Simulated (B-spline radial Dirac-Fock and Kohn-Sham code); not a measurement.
Actinium in charge state +3 (Ac³⁺) ([Rn]), inside a Watson sphere of charge −3 and radius 2.4 Å that stands in for a crystal. The calculation used independent-particle Coulomb rates on relativistic LDA orbitals, configuration-average energies from Dirac–Fock (a B-spline radial code).

A figure with this caption is to be made: «Auger groups that fill an N6 (4f5/2) hole, broadened by 1.0 eV full width. Kinetic energies count from the vacuum level; very weak lines are left out.» What will it show?

The strongest group is N6-O4O5 at 123.1 eV (20 % of the non-radiative width), followed by N6-O3O4 at 24.57 eV (16 %), N6-O4O4 at 116.9 eV (13 %), N6-O3O5 at 32.15 eV (11 %). The lines shown span 24.57 eV to 200.1 eV.

The computed plot:

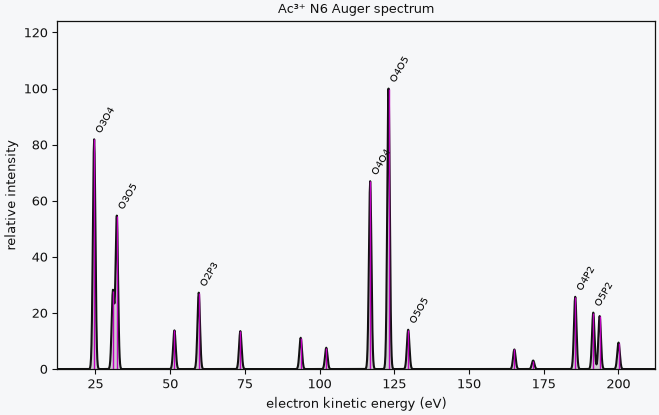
